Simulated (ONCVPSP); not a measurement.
**Pseudopotential generation for Se: ONCV, PBE**

Do these settings give a usable potential? It is generated, then checked for transferability, scattering, ghosts and hardness.

The numbers are computed with ONCVPSP 4.0.1.1 (patched build) (PBE, scalar-relativistic, spin-unpolarised reference atom).

## Step 1: Settings

The settings as typed:

- element: selenium (Se, Z = 34)
- type: optimised norm-conserving Vanderbilt (ONCV)
- frozen core: [Ar] 3d10
- valence charge: 6
- reference configuration: 4s1 4p5
- partial waves: 4s: rc 1.40 bohr, ncon 4, nbas 7, qcut 4.2 1/bohr, 3 projectors, debl 2.7 Ha; 4p: rc 1.65 bohr, ncon 5, nbas 9, qcut 5.6 1/bohr, 2 projectors, debl 2.2 Ha; d scattering state at 0.22 Ha: rc 1.65 bohr, ncon 3, nbas 6, qcut 6.1 1/bohr, 2 projectors, debl 3.8 Ha
- local potential: polynomial inside 1.00 bohr (lpopt 5, dvloc0 4 Ha)
- core correction: polynomial model core, fcfact 0.25

An earlier all-electron run gives the scale for the radii.

All-electron outer shells of the reference configuration (PBE, scalar-relativistic, ld1.x):

```
shell  level (eV)  outermost node (bohr)  outermost maximum (bohr)
   3p     -154.61                   0.21                      0.50
   3d      -54.72                      –                      0.45
   4s      -18.11                   0.70                      1.51
   4p       -7.13                   0.74                      1.80
```

## Step 2: Generation

File Se.dat:

```
# ATOM AND REFERENCE CONFIGURATION
# atsym  z   nc   nv     iexc    psfile
  Se 34.00    6    2        4      upf
#
#   n    l    f
    1    0    2.00
    2    0    2.00
    2    1    6.00
    3    0    2.00
    3    1    6.00
    3    2   10.00
    4    0    1.00
    4    1    5.00
#
# PSEUDOPOTENTIAL AND OPTIMIZATION
# lmax
    2
#
#   l,   rc,      ep,       ncon, nbas, qcut
    0    1.40    0.00    4    7    4.20
    1    1.65    0.00    5    9    5.60
    2    1.65    0.22    3    6    6.10
#
# LOCAL POTENTIAL
# lloc, lpopt,  rc(5),   dvloc0
    4    5    1.00    4.00
#
# VANDERBILT-KLEINMAN-BYLANDER PROJECTORs
# l, nproj, debl
    0    3    2.70
    1    2    2.20
    2    2    3.80
#
# MODEL CORE CHARGE
# icmod, fcfact, rcfact
    1    0.25    0.00
#
# LOG DERIVATIVE ANALYSIS
# epsh1, epsh2, depsh
   -2.00    5.00    0.02
#
# OUTPUT GRID
# rlmax, drl
    6.00    0.01
#
# TEST CONFIGURATIONS
# ncnf
    4
# nvcnf
#   n    l    f
    2
    4    0    2.00
    4    1    4.00
#
    2
    4    0    2.00
    4    1    3.00
#
    2
    4    0    2.00
    4    1    2.00
#
    2
    4    0    2.00
    4    1    0.00
#
```

Command:

```console
$ oncvpsp.x < Se.dat > Se.out
```

Output in Se.out (without the consistency checks and plot data):

```text
ONCVPSP  (Optimized Norm-Conservinng Vanderbilt PSeudopotential)
scalar-relativistic version 4.0.1.1, modified

#   n    l    f        energy (Ha)
    1    0    2.00    -4.5961635E+02
    2    0    2.00    -5.9122683E+01
    2    1    6.00    -5.2008362E+01
    3    0    2.00    -7.9065684E+00
    3    1    6.00    -5.6817196E+00
    3    2   10.00    -2.0107858E+00
    4    0    1.00    -6.6564782E-01
    4    1    5.00    -2.6193158E-01

Reference configufation results
  iterations    24
  all-electron total energy (Ha)   -2.42956359D+03

Begin loop to  construct optimized pseudo wave functions
and semi-local pseudopoentials for all angular momenta

   Wellstate for l =  0  n =  6
     eigenvalue =   2.0344
     asymptotic potential =   2.5344
     half-point radius =  3.6433

   Wellstate for l =  0  n =  7
     eigenvalue =   4.7344
     asymptotic potential =   5.2344
     half-point radius =  3.2985

Calculating optimized projector #   1

 for l=   0

    Fraction of norm inside rc  0.298335
    Optimizing pswf for qcut=   4.20 a_B^-1,  ecut=   8.83 Ha
    Residual kinetic energy error=  5.51D-03 Ha

    Energy error per electron        Cutoff
         Ha          eV             Ha
         0.01000     0.27211        7.92
         0.00100     0.02721       18.80
         0.00010     0.00272       43.82
         0.00001     0.00027       53.65

Calculating optimized projector #   2

 for l=   0

    Fraction of norm inside rc  0.082269
    Optimizing pswf for qcut=   4.20 a_B^-1,  ecut=   8.83 Ha
    Residual kinetic energy error=  1.30D-02 Ha

    Energy error per electron        Cutoff
         Ha          eV             Ha
         0.01000     0.27211        9.56
         0.00100     0.02721       66.72
         0.00010     0.00272       87.01
         0.00001     0.00027      106.71

Calculating optimized projector #   3

 for l=   0

    Fraction of norm inside rc  0.056874
    Optimizing pswf for qcut=   4.20 a_B^-1,  ecut=   8.83 Ha
    Residual kinetic energy error=  9.86D-02 Ha

    Energy error per electron        Cutoff
         Ha          eV             Ha
         0.01000     0.27211       12.16
         0.00100     0.02721       87.99
         0.00010     0.00272      119.46
         0.00001     0.00027      153.69

   Wellstate for l =  1  n =  6
     eigenvalue =   1.9381
     asymptotic potential =   2.4381
     half-point radius =  4.0686

Calculating optimized projector #   1

 for l=   1

    Fraction of norm inside rc  0.272194
    Optimizing pswf for qcut=   5.60 a_B^-1,  ecut=  15.70 Ha
    Residual kinetic energy error=  4.07D-05 Ha

    Energy error per electron        Cutoff
         Ha          eV             Ha
         0.01000     0.27211        3.38
         0.00100     0.02721       10.89
         0.00010     0.00272       14.37
         0.00001     0.00027       34.01

Calculating optimized projector #   2

 for l=   1

    Fraction of norm inside rc  0.105049
    Optimizing pswf for qcut=   5.60 a_B^-1,  ecut=  15.70 Ha
    Residual kinetic energy error=  1.95D-03 Ha

    Energy error per electron        Cutoff
         Ha          eV             Ha
         0.01000     0.27211        7.14
         0.00100     0.02721       40.31
         0.00010     0.00272      113.80
         0.00001     0.00027      128.74

   Wellstate for l =  2  n =  4
     eigenvalue =   0.2200
     asymptotic potential =   0.7200
     half-point radius =  5.8149

   Wellstate for l =  2  n =  6
     eigenvalue =   4.0200
     asymptotic potential =   4.5200
     half-point radius =  3.1899

Calculating optimized projector #   1

 for l=   2

    Fraction of norm inside rc  0.056320
    Optimizing pswf for qcut=   6.11 a_B^-1,  ecut=  18.67 Ha
    Residual kinetic energy error=  2.20D-04 Ha

    Energy error per electron        Cutoff
         Ha          eV             Ha
         0.01000     0.27211        4.46
         0.00100     0.02721       14.22
         0.00010     0.00272       31.85
         0.00001     0.00027       73.45

Calculating optimized projector #   2

 for l=   2

    Fraction of norm inside rc  0.139815
    Optimizing pswf for qcut=   6.11 a_B^-1,  ecut=  18.67 Ha
    Residual kinetic energy error=  8.35D-02 Ha

    Energy error per electron        Cutoff
         Ha          eV             Ha
         0.01000     0.27211       62.31
         0.00100     0.02721       97.07

Construct Vanderbilt / Kleinmman-Bylander projectors

B matrix Hermiticity error, ll=   0
   1   2   -1.9353E-04
   1   3    3.9115E-04
   2   3    1.3625E-04

  Orthonormal projector coefficients -5.4906E+01  1.1576E+01  1.7723E+00

B matrix Hermiticity error, ll=   1
   1   2   -1.2412E-04

  Orthonormal projector coefficients  7.8538E+00  2.0177E+00

B matrix Hermiticity error, ll=   2
   1   2   -1.3325E-04

  Orthonormal projector coefficients  1.6110E+01  1.0816E+00

Model core correction analysis
  based on d2Exc/dn_idn_j

d2excae - all-electron derivatives

   -1.820018D-02   -9.975532D-03
   -1.108989D-02   -6.264316D-03

d2excps - pseudofunction derivatives with no core correction

   -2.681188D-02   -1.437674D-02
   -1.536498D-02   -8.352512D-03

rms 2nd derivative error    5.389085E-03

Polynomial model core charge

d2excps - pseudofunction derivatives with core correction

   -1.881905D-02   -1.036075D-02
   -1.147552D-02   -6.457083D-03

rms 2nd derivative error    4.234585E-04

Pseudoatom total energy   -9.008375

Diagnostic tests using Vanderbilt-Kleinman-Bylander pseudopotentials
  1 or more projectors used as specified by nproj input data

   l    rcore       rmatch      e in        delta e   norm test  slope test

   0   1.4054653   1.4481383  -0.6656478  -0.0000038   1.0000527   0.9999908
   0   1.4054653   1.4481383   2.0343522   0.0000109   1.0003021   1.0003021
   0   1.4054653   1.4481383   4.7343522   0.0000151   1.0004276   1.0004276

   1   1.6518310   1.7019841  -0.2619316   0.0000005   1.0000332   0.9999992
   1   1.6518310   1.7019841   1.9380684   0.0000033   1.0002543   1.0002543

   2   1.6518310   1.7019841   0.2200000  -0.0003840   0.9997713   0.9997713
   2   1.6518310   1.7019841   4.0200000   0.0003346   1.0008429   1.0008429

 Testing for bound ghosts
   n   l    E NL Schr. Eq   E Basis Diag.   E Cutoff

       0                       -6.683684    131.75  WARNING - GHOST(-)
   1   0       -0.665652       -0.656039    131.75

   2   1       -0.261931       -0.247559    144.10

 Testing for highly-localized positive-energy ghosts
       l    <radius>/rc     E Basis Diag.   E Cutoff

       0        0.388967       13.678469    131.75  WARNING - GHOST(+)

       0        0.439874       40.456640    131.75  WARNING - GHOST(+)

       2        0.984988       66.596030     66.26  WARNING - GHOST(+)

Test configuration 0

   n   l     f        eae           eps        diff
   1   0  2.0000 -459.61634800
   2   0  2.0000  -59.12268290
   2   1  6.0000  -52.00836200
   3   0  2.0000   -7.90656837
   3   1  6.0000   -5.68171960
   3   2 10.0000   -2.01078580
   4   0  1.0000   -0.66564782   -0.66565161   -3.79D-06
   4   1  5.0000   -0.26193158   -0.26193105    5.22D-07

    Total energies and differences
      AE_ref= -2.42956359D+03  AE_tst= -2.42956359D+03  dif=  0.00D+00
      PS_ref= -9.00837460D+00  PS_tst= -9.00837460D+00  dif= -8.88D-15
      PSP excitation error=  8.88D-15

Test configuration 1

   n   l     f        eae           eps        diff
   1   0  2.0000 -459.55540933
   2   0  2.0000  -59.06346228
   2   1  6.0000  -51.94933099
   3   0  2.0000   -7.84646070
   3   1  6.0000   -5.62191104
   3   2 10.0000   -1.95230395
   4   0  2.0000   -0.63530042   -0.63480814    4.92D-04
   4   1  4.0000   -0.23929200   -0.23922842    6.36D-05

    Total energies and differences
      AE_ref= -2.42956359D+03  AE_tst= -2.42996348D+03  dif= -4.00D-01
      PS_ref= -9.00837460D+00  PS_tst= -9.40808169D+00  dif= -4.00D-01
      PSP excitation error= -1.84D-04

Test configuration 2

   n   l     f        eae           eps        diff
   1   0  2.0000 -459.94626711
   2   0  2.0000  -59.45124352
   2   1  6.0000  -52.33751397
   3   0  2.0000   -8.23244357
   3   1  6.0000   -6.00783338
   3   2 10.0000   -2.33760164
   4   0  2.0000   -0.98705246   -0.98670106    3.51D-04
   4   1  3.0000   -0.56618812   -0.56614392    4.42D-05

    Total energies and differences
      AE_ref= -2.42956359D+03  AE_tst= -2.42956493D+03  dif= -1.34D-03
      PS_ref= -9.00837460D+00  PS_tst= -9.00954201D+00  dif= -1.17D-03
      PSP excitation error= -1.74D-04

Test configuration 3

   n   l     f        eae           eps        diff
   1   0  2.0000 -460.40626776
   2   0  2.0000  -59.90500246
   2   1  6.0000  -52.79205652
   3   0  2.0000   -8.68249154
   3   1  6.0000   -6.45771085
   3   2 10.0000   -2.78616712
   4   0  2.0000   -1.38307407   -1.38338512   -3.11D-04
   4   1  2.0000   -0.93578866   -0.93613216   -3.43D-04

    Total energies and differences
      AE_ref= -2.42956359D+03  AE_tst= -2.42881713D+03  dif=  7.46D-01
      PS_ref= -9.00837460D+00  PS_tst= -8.26152459D+00  dif=  7.47D-01
      PSP excitation error= -3.98D-04

Test configuration 4

   n   l     f        eae           eps        diff
   1   0  2.0000 -461.49752292
   2   0  2.0000  -60.97234281
   2   1  6.0000  -53.86232720
   3   0  2.0000   -9.73531468
   3   1  6.0000   -7.50970358
   3   2 10.0000   -3.83300574
   4   0  2.0000   -2.26828055   -2.27253698   -4.26D-03

    Total energies and differences
      AE_ref= -2.42956359D+03  AE_tst= -2.42613249D+03  dif=  3.43D+00
      PS_ref= -9.00837460D+00  PS_tst= -5.57336276D+00  dif=  3.44D+00
      PSP excitation error= -3.91D-03
```

It took 2.8 s on 1 thread of AMD EPYC 9R45, shared host.

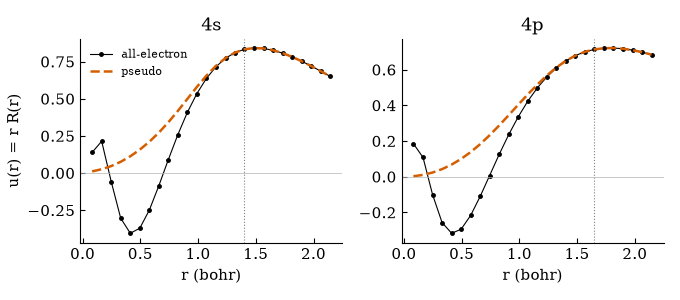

All-electron and pseudo partial waves (4s, 4p), with the matching radii dotted. The curves join 26 sampled radii, too few to resolve the innermost nodes.

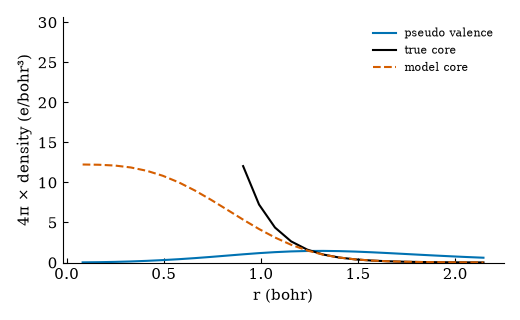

Valence density, true core and model core. The true core is left out near the nucleus, where the program caps it.

## Step 3: Transferability, from the output's test configurations

Excitation and ionisation energies from 4s1 4p5, with the error of the potential.

```csv
valence configuration,charge,ΔE all-electron (eV),error AE − PS (meV)
4s2 4p4,0,-10.882,-5.0
4s2 4p3,+1,-0.037,-4.7
4s2 4p2,+2,20.312,-11
4s2 4p0,+4,93.365,-106
```

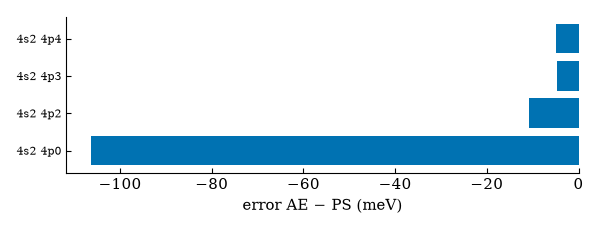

Error of the potential in each test configuration.

## Step 4: Scattering by logarithmic derivatives

Taken from the files of the generation run. The phase is arctan(r·R′/R) of the radial function R, unwrapped, with energies in Ha. A pole is an energy at which the radial function vanishes at the test radius. The pseudo phase is shifted by a multiple of π to meet the all-electron one at the reference energy. Levels narrower than the energy grid can be missing from the poles. The last column is the largest difference on the grid between −0.5 and +0.5 Ha.

| channel | radius (bohr) | reference (Ha) | poles AE | poles PS | window around the reference with phases within 0.05 rad (Ha) | largest difference near zero (rad) |
| --- | --- | --- | --- | --- | --- | --- |
| s | 1.42 | -0.67 | 3.83 | 3.83 | the whole range | 0.000 |
| p | 1.67 | -0.26 | 2.62 | 2.62 | below 4.6 | 0.000 |
| d | 1.67 | 0.22 | -1.94, 4.16 | 4.16 | above -1.2 | 0.011 |

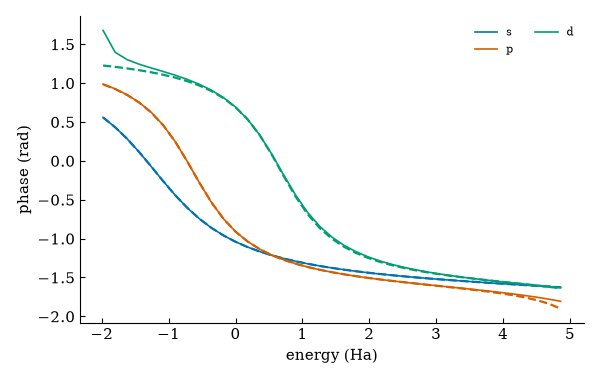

Phases by channel: all-electron solid, pseudo dashed.

## Step 5: Plane-wave cutoff and ghosts

Read off the output, the cutoffs (Ha) at which the residual kinetic energy of the hardest occupied pseudo-wave falls to 1 and 0.1 mHa per electron: 19 Ha and 44 Ha.

The program's own ghost test: GHOST(-) flagged for s at -181.9 eV; GHOST(+) flagged for s at 372.2 eV, s at 1100.9 eV, d at 1812.2 eV.

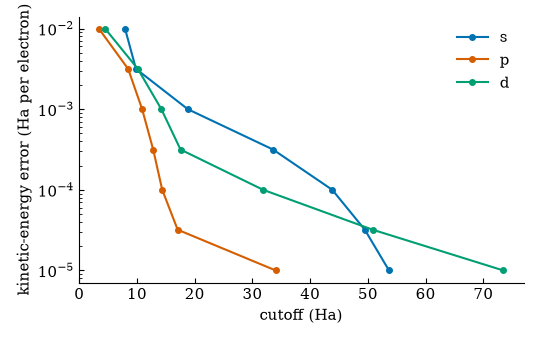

Convergence profile of the first projector's wave in each channel.

## Step 6: Summary of results

| quantity | value |
| --- | --- |
| cutoffs for 1 and 0.1 mHa per electron, occupied waves | 19 Ha and 44 Ha |
| bound ghosts | s at -181.87 eV |
| GHOST(+) flags | s at 372 eV, s at 1101 eV (1 near or above the test basis's cutoff) |
| largest test error (AE − PS) | -106 meV, for 4s2 4p0 |
| largest phase difference near zero energy, channels read | 0.011 rad |
| rms error of d²Exc/dn², without and with the model core | 5.39 and 0.42 mHa |

**Reading.** It has a bound ghost (s), a state that the atom doesn't have, and that rules the file out. By total energies transferability is fair for so large an energy: the largest error is 106 meV on 93.4 eV, for 4s2 4p0. That test lies far up in energy; among those under 40 eV, nearer to bonding, the largest error is 11 meV. It counts as of middling hardness, with 19 Ha needed at the looser tolerance. At the looser tolerance the 4s wave is the slowest; 4p needs 11 Ha. Near zero energy the phases of the channels with partial waves agree within 0.011 rad. The program also flags highly localised states, GHOST(+) (s).
